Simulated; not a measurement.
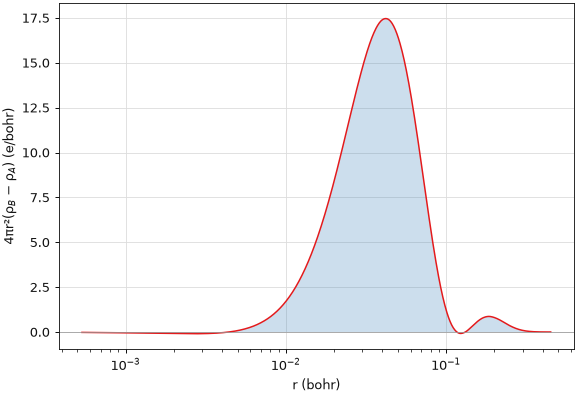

Two charge states of plutonium were computed: Pu⁷⁶⁺ in [Ar]; Pu⁷⁷⁺ in [He] 2s2 2p5 3s2 3p6. All numbers are computed, not measured: scalar-relativistic Kohn-Sham, PBEsol, spin-unpolarised, spherical densities, finite nucleus (the in-house radial solver).

The plot shows the radial density of run B less that of run A; on the logarithmic r axis, areas aren't charges.

### Which run is A and which is B? Where does the charge move?

A is Pu⁷⁷⁺ in [He] 2s2 2p5 3s2 3p6; B is Pu⁷⁶⁺ in [Ar]. B holds 1.0 electrons more than A where the difference is positive (most at r = 0.042 bohr) and hardly less anywhere, a net change of +1. The energy of B less that of A is −25.74 keV.

Two timed runs behind this took 0.08 s of wall time each, on one thread (processor not recorded).
